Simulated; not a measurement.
# Electronic density of states of liquid 54SiO₂-46MgO (mol %) at 1800 K

Liquid 54SiO₂-46MgO (mol %) at 1800 K. The cell, 61 atoms, is a snapshot of molecular dynamics with a classical force field. Computed with revPBE (a plane-wave cutoff of 420 eV and the Γ point alone). The curves show what each element contributes.

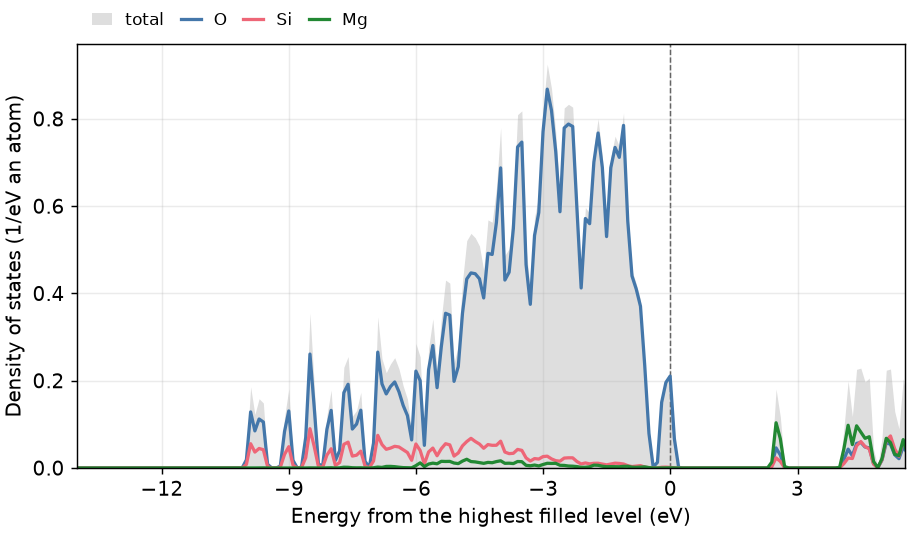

The gap between the highest filled and the lowest empty level is 2.5 eV. Only the Γ point was run; other k-points may narrow this a little. The uppermost 1.5 eV of filled states are almost all O p. The coloured curves come from projections on atomic orbitals, which miss part of the empty states. The lone peak at 2.5 eV is a single level: the Γ point catches only the bottom of that band, and more k-points would fill the empty stretch above it. revPBE as a rule gives too small a gap. This cell is one sample of the disorder; single levels at the edges of the gap, and with them its width, differ from sample to sample.

The run (SCF and DOS, revPBE, Mg11Si13O37, 61 atoms, k-mesh 1×1×1, cutoff 420 eV) took 6.8 s on 4 threads of Arm Neoverse V2, shared host.
